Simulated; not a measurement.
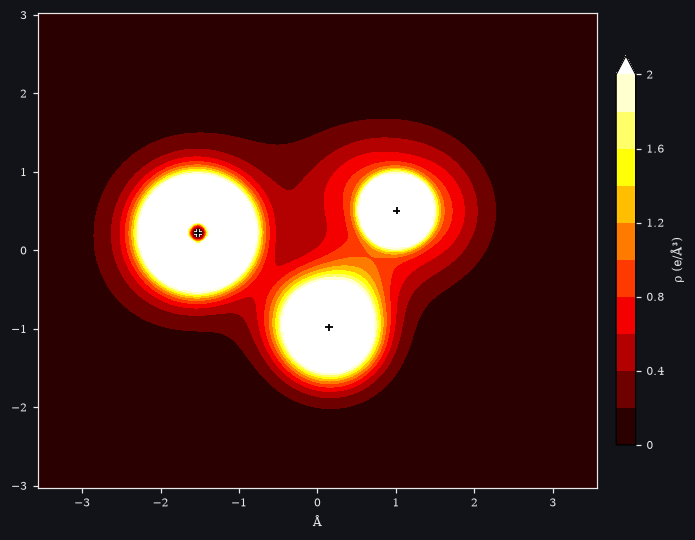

The electron density on a plane through atoms (crosses mark nuclei in the plane).

Method: isolated molecule in a Gaussian basis; Kohn-Sham density functional theory, functional PBE0.

Candidates:
A. HOPSn
B. C$_{2}$H$_{4}$Si (charge −1, doublet)
C. CH$_{3}$AlO$_{2}$ (charge −1, doublet)

### Which system is this?

Candidate A: HOPSn on the plane of atoms P2, O1 and Sn3, which holds O, P and Sn. P–O (1.72 Å): ρ at the midpoint is about 1.2 e/Å³. Sn–O (2.06 Å): ρ is about 0.67 e/Å³ halfway.

Run times: 3 timed runs behind this (inputs of 4 to 7 atoms) took 11 to 24 s of wall time each, on 1 to 2 threads of AMD EPYC (Zen 3). The hosts were shared, and the program was a development build.
